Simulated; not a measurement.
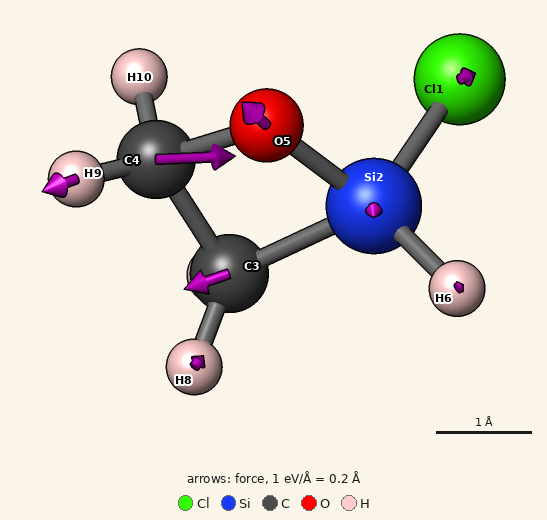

Starting geometry of C2H5ClOSi (coarse preliminary run) with the computed forces as purple arrows. A ball-and-stick model, seen face on.

The start comes from a force field.

All numbers below come from RKS PBE-D4/def2-SVP. (force threshold 0.03 eV/Å; at most 200 steps)

Q: Is this structure relaxed? If not, where do the atoms go?

A: It isn't relaxed: the largest force vector, on a C atom, is 4.45 eV/Å. The final displacements have little in common with the starting forces (cosine between the two patterns 0.18). After 8 accepted moves (9 points after the start) the energy has fallen by 48.7 kJ/mol. Largest force component: 4.4 eV/Å at the start, 0.011 eV/Å at the end. The line search rejected the trial step at point 7 of the run, counted from 0. The Cl atom moves most after the best rigid fit: 0.48 Å. By element the largest moves are Cl 0.48 Å, H 0.34 Å, O 0.25 Å, C 0.10 Å, Si 0.06 Å. Some distances before and after: C–H 1.046 → 1.111 Å, C–Si 1.827 → 1.888 Å, Cl–Si 2.031 → 2.079 Å, O–Si 1.653 → 1.698 Å. Bond angles that change, for instance: Cl–Si–H 117.8° → 106.1°, C–C–O 93.7° → 102.4°, Cl–Si–O 106.4° → 113.9°. Cost: 13 s on 4 threads of Arm Neoverse V1, with other jobs on the host.
